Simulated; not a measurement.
# States layer by layer in B/Cu(110)

The density of states of B/Cu(110), projected onto the atoms of each layer (PBE, 4 × 6 k-points in the plane). Symbols along the top name the layers, the dashed line is the Fermi level. The brightest or darkest 1 % of values share one colour.

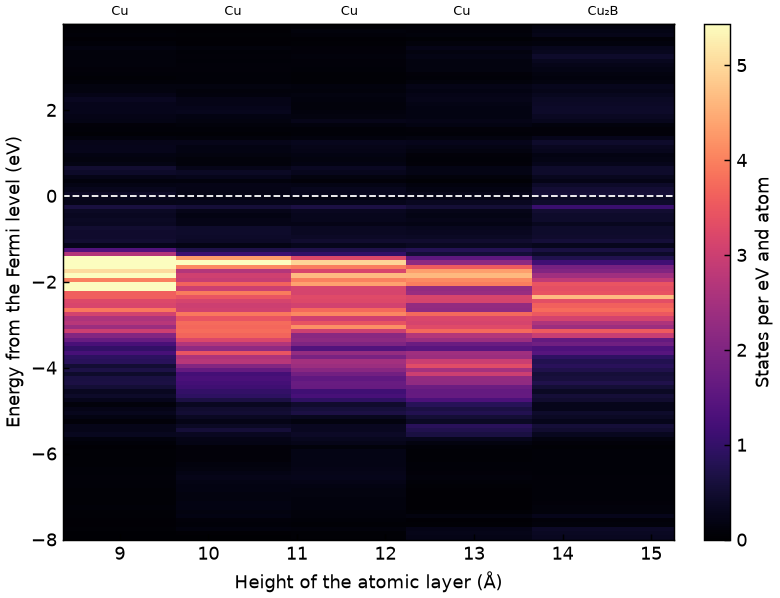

The filled Cu₂B states in this window gather around −2.4 eV: 57 % of them lie within 0.75 eV of it. Within 1 eV of the Fermi level the Cu₂B layer at 14.5 Å has the most states, 0.42 per eV and atom, and the Cu layer at 12.9 Å the fewest, 0.22. There is one B atom to 18.4 Å² of surface. B sits on the upper face alone, in hollows; whether it would rather sit elsewhere isn't told here. The lower face is bare.

Unless a measurement is named, the values are calculated.

Cost of the run (relaxation of atoms and DOS, PBE, Cu10B, 22 atoms, k-mesh 4×6×1, cutoff 420 eV): 8.1 min of wall time on 4 threads of Arm Neoverse V2, shared host.
